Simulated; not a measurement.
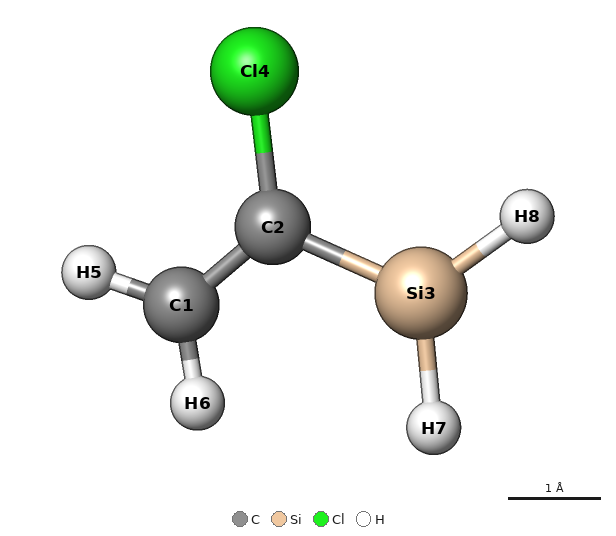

Atoms carry their numbers in the input. State: charge +1, singlet. The computed structure is the end point of a PBE0-D4/def2-TZVP optimisation. No frequency run is at hand to confirm it as a minimum.

Which atoms are bonded, and how long are the bonds?

```csv
bond,length (Å)
C1–C2,1.349
C1–H5,1.087
C1–H6,1.086
C2–Si3,1.796
C2–Cl4,1.707
Si3–H7,1.473
Si3–H8,1.472
```

Run time: the PBE0-D4/def2-TZVP run behind this (8 atoms in its input) took 46 s on 2 threads of Intel Xeon Platinum 8259CL. The host was shared with other jobs. The program was a development build.
